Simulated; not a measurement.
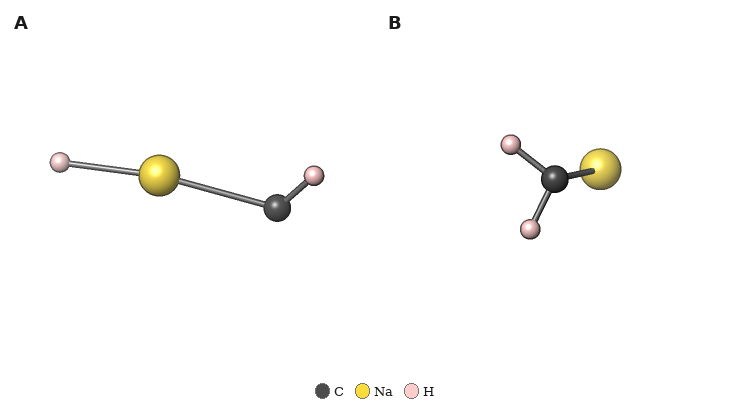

2 stationary structures of one formula. Charge −1, singlet. Geometries: PBE-D4/def2-SVPD. Electronic energies: PBE-D4/def2-SVPD, without zero-point energy. No frequency run is at hand to confirm each as a minimum.

Question: Which structure is the most stable?

Answer: B is lowest (Cs); A lies 282.3 kJ/mol above it.

Run times: of two timed runs behind this (inputs of 4 atoms), the shorter needed 7.5 s of wall time and the longer 24 s, on 2 threads of Arm Neoverse N1. The hosts were shared, and the program was a development build.
